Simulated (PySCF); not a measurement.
# C₄H₅F: core binding energies at several levels of theory, part 2 of 3

PySCF 2.14.0. Atoms count from 0. Earlier steps stand in the parts before.

**6. Core holes by ΔSCF: PBE, X2C**

Job settings and geometry (Å):

```
{"job": {"kind": "xps", "xc": "PBE"}, "charge": 0, "multiplicity": 1}
F      2.356330     1.031994    -0.013698
C      1.613209    -0.051175    -0.246222
C      0.308521    -0.070154    -0.065209
C     -0.940228    -0.828330    -0.123831
C     -0.911982     0.623497     0.336670
H      2.202608    -0.902091    -0.600260
H     -1.121898    -1.604893     0.627424
H     -1.372930    -1.043809    -1.107253
H     -1.326101     1.385250    -0.333025
H     -1.065213     0.830054     1.401662
```

Method: delta-SCF UKS PBE, pcX-2 on the ionised atom, pcseg-1 elsewhere, spin-free X2C.

The log of the run:

```text
ground state, core basis on atom 0 (F), 126 functions
  cycle   1  E = -255.00578846  |g| = 5.27e-01
  cycle   2  E = -254.89155620  |g| = 9.27e-01
  cycle   3  E = -255.05650156  |g| = 1.50e-01
  cycle   4  E = -255.06178594  |g| = 6.76e-02
  cycle   5  E = -255.06275659  |g| = 2.42e-02
  cycle   6  E = -255.06287601  |g| = 3.93e-03
  cycle   7  E = -255.06288014  |g| = 4.17e-04
  E(ground) = -255.06304695 Eh
hole in F 1s of atom 0
  cycle   1  E = -228.73436652  |g| = 2.61e+00
  cycle   2  E = -227.47216697  |g| = 2.76e+00
  cycle   3  E = -228.85077257  |g| = 1.14e+00
  cycle   4  E = -229.35758204  |g| = 7.44e-01
  cycle   5  E = -229.64306051  |g| = 7.34e-02
  cycle   6  E = -229.64283254  |g| = 6.87e-02
  cycle   7  E = -229.64518731  |g| = 9.91e-03
  cycle   8  E = -229.64523334  |g| = 2.24e-03
  cycle   9  E = -229.64523616  |g| = 8.97e-04
  cycle  10  E = -229.64523674  |g| = 2.57e-04
  E(ion) = -229.64530058 Eh   <S^2> = 0.7545   hole on atom = 1.000   binding energy = 691.652 eV
ground state, core basis on atom 1 (C), 126 functions
  cycle   1  E = -255.01639068  |g| = 9.92e-02
  cycle   2  E = -255.01396191  |g| = 1.39e-01
  cycle   3  E = -255.01700742  |g| = 3.21e-02
  cycle   4  E = -255.01714669  |g| = 1.18e-02
  cycle   5  E = -255.01718091  |g| = 1.49e-03
  cycle   6  E = -255.01718208  |g| = 4.37e-04
  E(ground) = -255.01689194 Eh
hole in C 1s of atom 1
  cycle   1  E = -243.73499640  |g| = 1.52e+00
  cycle   2  E = -240.88454118  |g| = 2.71e+00
  cycle   3  E = -243.77345398  |g| = 1.02e+00
  cycle   4  E = -244.14306880  |g| = 6.29e-01
  cycle   5  E = -244.28070052  |g| = 1.84e-01
  cycle   6  E = -244.29405539  |g| = 8.65e-02
  cycle   7  E = -244.29739965  |g| = 2.49e-02
  cycle   8  E = -244.29767903  |g| = 7.41e-03
  cycle   9  E = -244.29770287  |g| = 1.66e-03
  cycle  10  E = -244.29770464  |g| = 4.89e-04
  E(ion) = -244.29744521 Eh   <S^2> = 0.7695   hole on atom = 1.000   binding energy = 291.691 eV
ground state, core basis on atom 2 (C), 126 functions
  cycle   1  E = -255.01523162  |g| = 7.71e-02
  cycle   2  E = -255.01429721  |g| = 6.73e-02
  cycle   3  E = -255.01428715  |g| = 6.55e-02
  cycle   4  E = -255.01538331  |g| = 1.57e-02
  cycle   5  E = -255.01543014  |g| = 1.25e-03
  cycle   6  E = -255.01543032  |g| = 4.59e-04
  E(ground) = -255.01542949 Eh
hole in C 1s of atom 2
  cycle   1  E = -243.79619356  |g| = 1.54e+00
  cycle   2  E = -242.35616020  |g| = 2.35e+00
  cycle   3  E = -244.21811953  |g| = 6.20e-01
  cycle   4  E = -244.27868870  |g| = 4.94e-01
  cycle   5  E = -244.35912698  |g| = 1.09e-01
  cycle   6  E = -244.36330211  |g| = 3.72e-02
  cycle   7  E = -244.36393219  |g| = 1.31e-02
  cycle   8  E = -244.36402193  |g| = 4.22e-03
  cycle   9  E = -244.36403215  |g| = 8.30e-04
  cycle  10  E = -244.36403254  |g| = 4.60e-04
  E(ion) = -244.36405110 Eh   <S^2> = 0.7699   hole on atom = 1.000   binding energy = 289.839 eV
ground state, core basis on atom 3 (C), 126 functions
  cycle   1  E = -255.01279710  |g| = 7.37e-02
  cycle   2  E = -255.01262969  |g| = 3.29e-02
  cycle   3  E = -255.01248652  |g| = 4.08e-02
  cycle   4  E = -255.01286031  |g| = 9.12e-03
  cycle   5  E = -255.01288286  |g| = 7.76e-04
  cycle   6  E = -255.01288247  |g| = 3.00e-04
  E(ground) = -255.01281396 Eh
hole in C 1s of atom 3
  cycle   1  E = -243.78444170  |g| = 1.53e+00
  cycle   2  E = -242.57905069  |g| = 2.17e+00
  cycle   3  E = -244.21318008  |g| = 5.28e-01
  cycle   4  E = -244.23479107  |g| = 4.77e-01
  cycle   5  E = -244.33822809  |g| = 9.94e-02
  cycle   6  E = -244.34214736  |g| = 3.31e-02
  cycle   7  E = -244.34264094  |g| = 1.17e-02
  cycle   8  E = -244.34269820  |g| = 3.96e-03
  cycle   9  E = -244.34270550  |g| = 3.65e-04
  E(ion) = -244.34260655 Eh   <S^2> = 0.7612   hole on atom = 1.000   binding energy = 290.351 eV
ground state, core basis on atom 4 (C), 126 functions
  cycle   1  E = -255.01292945  |g| = 7.30e-02
  cycle   2  E = -255.01281586  |g| = 2.76e-02
  cycle   3  E = -255.01264943  |g| = 3.74e-02
  cycle   4  E = -255.01297955  |g| = 7.79e-03
  cycle   5  E = -255.01299644  |g| = 7.92e-04
  cycle   6  E = -255.01299550  |g| = 2.32e-04
  E(ground) = -255.01301227 Eh
hole in C 1s of atom 4
  cycle   1  E = -243.78637316  |g| = 1.53e+00
  cycle   2  E = -242.58473686  |g| = 2.16e+00
  cycle   3  E = -244.22025453  |g| = 5.03e-01
  cycle   4  E = -244.23973481  |g| = 4.44e-01
  cycle   5  E = -244.34057911  |g| = 9.87e-02
  cycle   6  E = -244.34429422  |g| = 4.10e-02
  cycle   7  E = -244.34496516  |g| = 1.25e-02
  cycle   8  E = -244.34502118  |g| = 3.01e-03
  cycle   9  E = -244.34502490  |g| = 4.48e-04
  E(ion) = -244.34501190 Eh   <S^2> = 0.7611   hole on atom = 1.000   binding energy = 290.291 eV
```

Wall time 12 s (1 thread of Arm Neoverse V2, shared host); peak memory 0.47 GiB.

The holes in one table. −ε is the ground-state orbital energy:

```
     hole  stands for                      environment  ΔSCF (eV)  −ε (eV)   ⟨S²⟩
F1s on F0          F0                 vinylic fluorine     691.65    660.8  0.754
C1s on C1          C1                        alkene CH     291.69    271.1  0.770
C1s on C2          C2  fully substituted alkene carbon     289.84    269.4  0.770
C1s on C3          C3       three-membered-ring carbon     290.35    269.7  0.761
C1s on C4          C4       three-membered-ring carbon     290.29    269.6  0.761
```

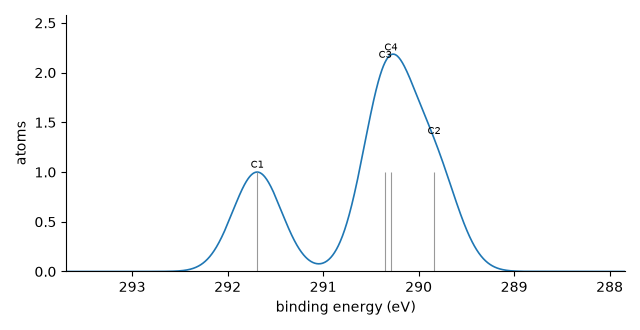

The C1s photoelectron lines, weighted by the number of atoms. Lines are broadened to a width of 0.60 eV (Gaussian).

**7. Core-electron binding energies: HF, X2C**

The job, as its differences from that of step 6:

```diff
@@ -1,2 +1,2 @@
-{"job": {"kind": "xps", "xc": "PBE"}, "charge": 0, "multiplicity": 1}
+{"job": {"kind": "xps", "xc": "HF"}, "charge": 0, "multiplicity": 1}
 F      2.356330     1.031994    -0.013698
```

With the program's defaults for keys left out, this is: delta-SCF UKS HF, pcX-2 on the ionised atom, pcseg-1 elsewhere, spin-free X2C.

The log of the run:

```text
ground state, core basis on atom 0 (F), 126 functions
  cycle   1  E = -253.79931691  |g| = 5.54e-01
  cycle   2  E = -253.86725543  |g| = 2.86e-01
  cycle   3  E = -253.88068458  |g| = 6.87e-02
  cycle   4  E = -253.88192292  |g| = 1.59e-02
  cycle   5  E = -253.88200280  |g| = 3.70e-03
  cycle   6  E = -253.88201006  |g| = 1.16e-03
  cycle   7  E = -253.88201091  |g| = 6.18e-04
  cycle   8  E = -253.88201105  |g| = 1.36e-04
  E(ground) = -253.88201105 Eh
hole in F 1s of atom 0
  cycle   1  E = -227.55685758  |g| = 2.56e+00
  cycle   2  E = -228.22081538  |g| = 1.18e+00
  cycle   3  E = -228.45204314  |g| = 9.38e-02
  cycle   4  E = -228.45498769  |g| = 3.32e-02
  cycle   5  E = -228.45553870  |g| = 1.27e-02
  cycle   6  E = -228.45571736  |g| = 4.30e-03
  cycle   7  E = -228.45573589  |g| = 1.39e-03
  cycle   8  E = -228.45573907  |g| = 8.66e-04
  cycle   9  E = -228.45574141  |g| = 7.27e-04
  cycle  10  E = -228.45574387  |g| = 6.58e-04
  cycle  11  E = -228.45574834  |g| = 5.37e-04
  cycle  12  E = -228.45575483  |g| = 2.83e-04
  E(ion) = -228.45575483 Eh   <S^2> = 0.7630   hole on atom = 1.000   binding energy = 691.884 eV
ground state, core basis on atom 1 (C), 126 functions
  cycle   1  E = -253.83255080  |g| = 5.85e-02
  cycle   2  E = -253.83290566  |g| = 3.45e-02
  cycle   3  E = -253.83308867  |g| = 3.37e-03
  cycle   4  E = -253.83309299  |g| = 8.09e-04
  cycle   5  E = -253.83309340  |g| = 3.58e-04
  E(ground) = -253.83309340 Eh
hole in C 1s of atom 1
  cycle   1  E = -242.50686167  |g| = 1.49e+00
  cycle   2  E = -242.80753593  |g| = 9.07e-01
  cycle   3  E = -243.06817353  |g| = 1.47e-01
  cycle   4  E = -243.07854665  |g| = 4.59e-02
  cycle   5  E = -243.08021570  |g| = 2.41e-02
  cycle   6  E = -243.08157464  |g| = 1.56e-02
  cycle   7  E = -243.08235968  |g| = 1.15e-02
  cycle   8  E = -243.08300247  |g| = 8.36e-03
  cycle   9  E = -243.08345088  |g| = 3.34e-03
  cycle  10  E = -243.08352321  |g| = 1.51e-03
  cycle  11  E = -243.08353028  |g| = 8.00e-04
  cycle  12  E = -243.08353198  |g| = 3.84e-04
  E(ion) = -243.08353198 Eh   <S^2> = 0.8997   hole on atom = 1.000   binding energy = 292.510 eV
ground state, core basis on atom 2 (C), 126 functions
  cycle   1  E = -253.83210417  |g| = 3.20e-02
  cycle   2  E = -253.83223561  |g| = 8.86e-03
  cycle   3  E = -253.83225107  |g| = 4.68e-03
  cycle   4  E = -253.83225624  |g| = 5.42e-04
  cycle   5  E = -253.83225641  |g| = 1.75e-04
  E(ground) = -253.83225641 Eh
hole in C 1s of atom 2
  cycle   1  E = -242.58197433  |g| = 1.51e+00
  cycle   2  E = -242.86310575  |g| = 9.38e-01
  cycle   3  E = -243.14909052  |g| = 1.37e-01
  cycle   4  E = -243.15809535  |g| = 4.01e-02
  cycle   5  E = -243.15940228  |g| = 2.32e-02
  cycle   6  E = -243.16064173  |g| = 1.67e-02
  cycle   7  E = -243.16164274  |g| = 1.31e-02
  cycle   8  E = -243.16268562  |g| = 1.00e-02
  cycle   9  E = -243.16341390  |g| = 5.03e-03
  cycle  10  E = -243.16358876  |g| = 1.98e-03
  cycle  11  E = -243.16360323  |g| = 6.43e-04
  cycle  12  E = -243.16360453  |g| = 2.57e-04
  E(ion) = -243.16360453 Eh   <S^2> = 0.9495   hole on atom = 1.000   binding energy = 290.309 eV
ground state, core basis on atom 3 (C), 126 functions
  cycle   1  E = -253.82832570  |g| = 2.90e-02
  cycle   2  E = -253.82843664  |g| = 6.72e-03
  cycle   3  E = -253.82844782  |g| = 3.25e-03
  cycle   4  E = -253.82845040  |g| = 5.47e-04
  cycle   5  E = -253.82845054  |g| = 2.61e-04
  E(ground) = -253.82845054 Eh
hole in C 1s of atom 3
  cycle   1  E = -242.57251197  |g| = 1.50e+00
  cycle   2  E = -242.90610654  |g| = 8.16e-01
  cycle   3  E = -243.12601967  |g| = 1.17e-01
  cycle   4  E = -243.13216239  |g| = 2.70e-02
  cycle   5  E = -243.13281859  |g| = 1.63e-02
  cycle   6  E = -243.13330341  |g| = 9.61e-03
  cycle   7  E = -243.13353591  |g| = 4.29e-03
  cycle   8  E = -243.13358666  |g| = 2.09e-03
  cycle   9  E = -243.13360138  |g| = 1.59e-03
  cycle  10  E = -243.13361030  |g| = 1.48e-03
  cycle  11  E = -243.13362242  |g| = 1.37e-03
  cycle  12  E = -243.13365328  |g| = 1.13e-03
  cycle  13  E = -243.13369146  |g| = 7.18e-04
  cycle  14  E = -243.13370412  |g| = 3.02e-04
  E(ion) = -243.13370412 Eh   <S^2> = 0.8068   hole on atom = 1.000   binding energy = 291.019 eV
ground state, core basis on atom 4 (C), 126 functions
  cycle   1  E = -253.82850997  |g| = 2.75e-02
  cycle   2  E = -253.82860045  |g| = 4.84e-03
  cycle   3  E = -253.82860664  |g| = 2.17e-03
  cycle   4  E = -253.82860786  |g| = 3.39e-04
  E(ground) = -253.82860786 Eh
hole in C 1s of atom 4
  cycle   1  E = -242.57525243  |g| = 1.50e+00
  cycle   2  E = -242.90799405  |g| = 8.18e-01
  cycle   3  E = -243.12896083  |g| = 1.18e-01
  cycle   4  E = -243.13514542  |g| = 2.73e-02
  cycle   5  E = -243.13580329  |g| = 1.64e-02
  cycle   6  E = -243.13627820  |g| = 9.74e-03
  cycle   7  E = -243.13651968  |g| = 4.25e-03
  cycle   8  E = -243.13657174  |g| = 2.08e-03
  cycle   9  E = -243.13658684  |g| = 1.61e-03
  cycle  10  E = -243.13659828  |g| = 1.50e-03
  cycle  11  E = -243.13661131  |g| = 1.40e-03
  cycle  12  E = -243.13664224  |g| = 1.17e-03
  cycle  13  E = -243.13668378  |g| = 7.47e-04
  cycle  14  E = -243.13669809  |g| = 2.79e-04
  E(ion) = -243.13669809 Eh   <S^2> = 0.8082   hole on atom = 1.000   binding energy = 290.942 eV
```

Wall time 12 s (1 thread of Arm Neoverse V2, shared host); peak memory 0.47 GiB.

Binding energies by hole, beside the orbital energy of the ground state; the difference holds orbital relaxation and, for a density functional, its self-interaction error:

| hole | stands for | environment | ΔSCF (eV) | −ε (eV) | ⟨S²⟩ |
| --- | --- | --- | --- | --- | --- |
| F1s on F0 | F0 | vinylic fluorine | 691.88 | 716.3 | 0.763 |
| C1s on C1 | C1 | alkene CH | 292.51 (doubtful) | 308.2 | 0.900 |
| C1s on C2 | C2 | fully substituted alkene carbon | 290.31 (doubtful) | 306.1 | 0.950 |
| C1s on C3 | C3 | three-membered-ring carbon | 291.02 | 306.3 | 0.807 |
| C1s on C4 | C4 | three-membered-ring carbon | 290.94 | 306.2 | 0.808 |

Doubtful: the ion did not converge, its hole moved, or its ⟨S²⟩ is well above 0.75.

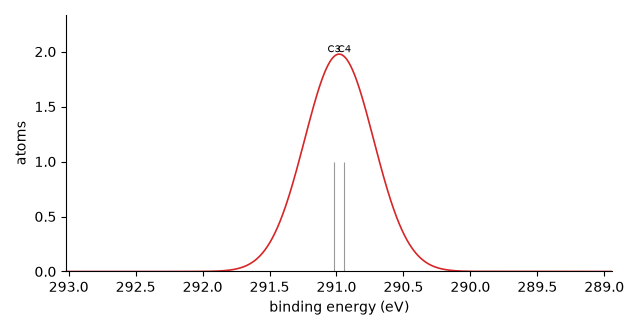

The C1s photoelectron lines, weighted by the number of atoms. Only 2 of the 4 C atoms are covered by sound results. Lines are broadened to a width of 0.60 eV (Gaussian).

**8. X-ray photoelectron lines: SCAN, X2C**

The job, as its differences from that of step 7:

```diff
@@ -1,2 +1,2 @@
-{"job": {"kind": "xps", "xc": "HF"}, "charge": 0, "multiplicity": 1}
+{"job": {"kind": "xps", "basis": "pcX-1"}, "charge": 0, "multiplicity": 1}
 F      2.356330     1.031994    -0.013698
```

Level: delta-SCF UKS SCAN, pcX-1 on the ionised atom, pcseg-1 elsewhere, spin-free X2C.

The log of the run:

```text
ground state, core basis on atom 0 (F), 105 functions
  cycle   1  E = -255.12376270  |g| = 5.53e-01
  cycle   2  E = -255.05472321  |g| = 8.32e-01
  cycle   3  E = -255.17601866  |g| = 1.17e-01
  cycle   4  E = -255.17915636  |g| = 5.15e-02
  cycle   5  E = -255.17973117  |g| = 2.15e-02
  cycle   6  E = -255.17982879  |g| = 4.38e-03
  cycle   7  E = -255.17983338  |g| = 5.71e-04
  cycle   8  E = -255.17983306  |g| = 4.48e-04
  E(ground) = -255.18532919 Eh
hole in F 1s of atom 0
  cycle   1  E = -228.83138179  |g| = 2.57e+00
  cycle   2  E = -228.12999826  |g| = 2.38e+00
  cycle   3  E = -229.16790124  |g| = 9.50e-01
  cycle   4  E = -229.52608055  |g| = 5.92e-01
  cycle   5  E = -229.71041452  |g| = 5.37e-02
  cycle   6  E = -229.71081050  |g| = 3.86e-02
  cycle   7  E = -229.71154550  |g| = 8.75e-03
  cycle   8  E = -229.71158627  |g| = 1.39e-03
  cycle   9  E = -229.71158783  |g| = 5.62e-04
  cycle  10  E = -229.71158789  |g| = 2.69e-04
  E(ion) = -229.72283338 Eh   <S^2> = 0.7566   hole on atom = 1.000   binding energy = 692.870 eV
ground state, core basis on atom 1 (C), 105 functions
  cycle   1  E = -255.18383817  |g| = 3.81e-02
  cycle   2  E = -255.18325297  |g| = 6.07e-02
  cycle   3  E = -255.18402916  |g| = 1.45e-02
  cycle   4  E = -255.18408370  |g| = 4.15e-03
  cycle   5  E = -255.18408863  |g| = 1.05e-03
  cycle   6  E = -255.18408832  |g| = 2.92e-04
  E(ground) = -255.18745333 Eh
hole in C 1s of atom 1
  cycle   1  E = -243.86080239  |g| = 1.50e+00
  cycle   2  E = -242.52895345  |g| = 2.18e+00
  cycle   3  E = -244.26110916  |g| = 5.64e-01
  cycle   4  E = -244.33871989  |g| = 4.26e-01
  cycle   5  E = -244.42090618  |g| = 1.37e-01
  cycle   6  E = -244.42743285  |g| = 3.85e-02
  cycle   7  E = -244.42806366  |g| = 6.64e-03
  cycle   8  E = -244.42811016  |g| = 2.97e-03
  cycle   9  E = -244.42812280  |g| = 2.51e-03
  cycle  10  E = -244.42812992  |g| = 1.09e-03
  cycle  11  E = -244.42813244  |g| = 3.35e-04
  E(ion) = -244.43215513 Eh   <S^2> = 0.7871   hole on atom = 1.000   binding energy = 292.667 eV
ground state, core basis on atom 2 (C), 105 functions
  cycle   1  E = -255.18342680  |g| = 5.13e-02
  cycle   2  E = -255.18118326  |g| = 1.04e-01
  cycle   3  E = -255.18399272  |g| = 1.15e-02
  cycle   4  E = -255.18401840  |g| = 5.89e-03
  cycle   5  E = -255.18402427  |g| = 1.34e-03
  cycle   6  E = -255.18402438  |g| = 2.88e-04
  E(ground) = -255.18815762 Eh
hole in C 1s of atom 2
  cycle   1  E = -243.92885277  |g| = 1.52e+00
  cycle   2  E = -242.92602592  |g| = 2.06e+00
  cycle   3  E = -244.36891130  |g| = 5.87e-01
  cycle   4  E = -244.45324349  |g| = 3.74e-01
  cycle   5  E = -244.49895878  |g| = 9.53e-02
  cycle   6  E = -244.50214760  |g| = 2.97e-02
  cycle   7  E = -244.50261796  |g| = 1.08e-02
  cycle   8  E = -244.50272501  |g| = 5.92e-03
  cycle   9  E = -244.50278113  |g| = 2.85e-03
  cycle  10  E = -244.50280212  |g| = 1.12e-03
  cycle  11  E = -244.50280381  |g| = 5.28e-04
  cycle  12  E = -244.50280375  |g| = 2.60e-04
  E(ion) = -244.50680742 Eh   <S^2> = 0.8020   hole on atom = 1.000   binding energy = 290.654 eV
ground state, core basis on atom 3 (C), 105 functions
  cycle   1  E = -255.18306497  |g| = 4.06e-02
  cycle   2  E = -255.18237274  |g| = 6.47e-02
  cycle   3  E = -255.18338183  |g| = 1.30e-02
  cycle   4  E = -255.18341696  |g| = 5.99e-03
  cycle   5  E = -255.18342510  |g| = 7.49e-04
  cycle   6  E = -255.18342543  |g| = 1.84e-04
  E(ground) = -255.18679351 Eh
hole in C 1s of atom 3
  cycle   1  E = -243.91980045  |g| = 1.51e+00
  cycle   2  E = -243.12950975  |g| = 1.88e+00
  cycle   3  E = -244.38192152  |g| = 4.73e-01
  cycle   4  E = -244.42416078  |g| = 3.54e-01
  cycle   5  E = -244.48026275  |g| = 7.92e-02
  cycle   6  E = -244.48270537  |g| = 2.56e-02
  cycle   7  E = -244.48301083  |g| = 9.01e-03
  cycle   8  E = -244.48304962  |g| = 4.36e-03
  cycle   9  E = -244.48306401  |g| = 1.28e-03
  cycle  10  E = -244.48306700  |g| = 5.78e-04
  cycle  11  E = -244.48306880  |g| = 3.16e-04
  E(ion) = -244.48606166 Eh   <S^2> = 0.7707   hole on atom = 1.000   binding energy = 291.182 eV
ground state, core basis on atom 4 (C), 105 functions
  cycle   1  E = -255.18286066  |g| = 4.34e-02
  cycle   2  E = -255.18240056  |g| = 5.92e-02
  cycle   3  E = -255.18326735  |g| = 4.60e-03
  cycle   4  E = -255.18326580  |g| = 5.05e-03
  cycle   5  E = -255.18327274  |g| = 8.96e-04
  cycle   6  E = -255.18327283  |g| = 2.67e-04
  E(ground) = -255.18660368 Eh
hole in C 1s of atom 4
  cycle   1  E = -243.92192931  |g| = 1.51e+00
  cycle   2  E = -243.13738806  |g| = 1.87e+00
  cycle   3  E = -244.38847614  |g| = 4.52e-01
  cycle   4  E = -244.42942771  |g| = 3.23e-01
  cycle   5  E = -244.48252477  |g| = 7.94e-02
  cycle   6  E = -244.48500487  |g| = 3.10e-02
  cycle   7  E = -244.48539892  |g| = 1.05e-02
  cycle   8  E = -244.48544373  |g| = 3.27e-03
  cycle   9  E = -244.48545398  |g| = 1.20e-03
  cycle  10  E = -244.48545689  |g| = 6.61e-04
  cycle  11  E = -244.48545761  |g| = 4.46e-04
  E(ion) = -244.48852831 Eh   <S^2> = 0.7700   hole on atom = 1.000   binding energy = 291.109 eV
```

Run time: 16 s. Hardware: 1 thread of Arm Neoverse V2, shared host; peak memory 0.47 GiB.

Binding energies by hole, beside the orbital energy of the ground state; the difference holds orbital relaxation and, for a density functional, its self-interaction error:

```
     hole  stands for                      environment  ΔSCF (eV)  −ε (eV)   ⟨S²⟩
F1s on F0          F0                 vinylic fluorine     692.87    666.5  0.757
C1s on C1          C1                        alkene CH     292.67    275.8  0.787
C1s on C2          C2  fully substituted alkene carbon     290.65    273.9  0.802
C1s on C3          C3       three-membered-ring carbon     291.18    274.1  0.771
C1s on C4          C4       three-membered-ring carbon     291.11    274.1  0.770
```

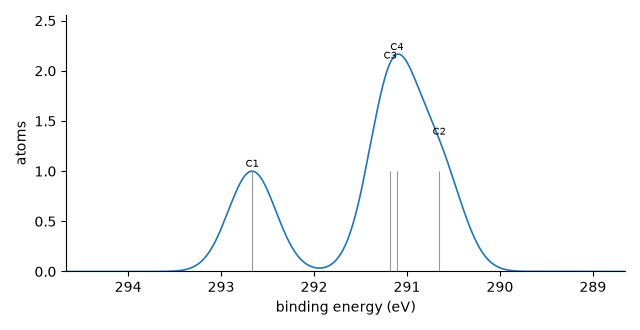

The C1s photoelectron lines, weighted by the number of atoms. Lines are broadened to a width of 0.60 eV (Gaussian).

[end of part 2 of 3]
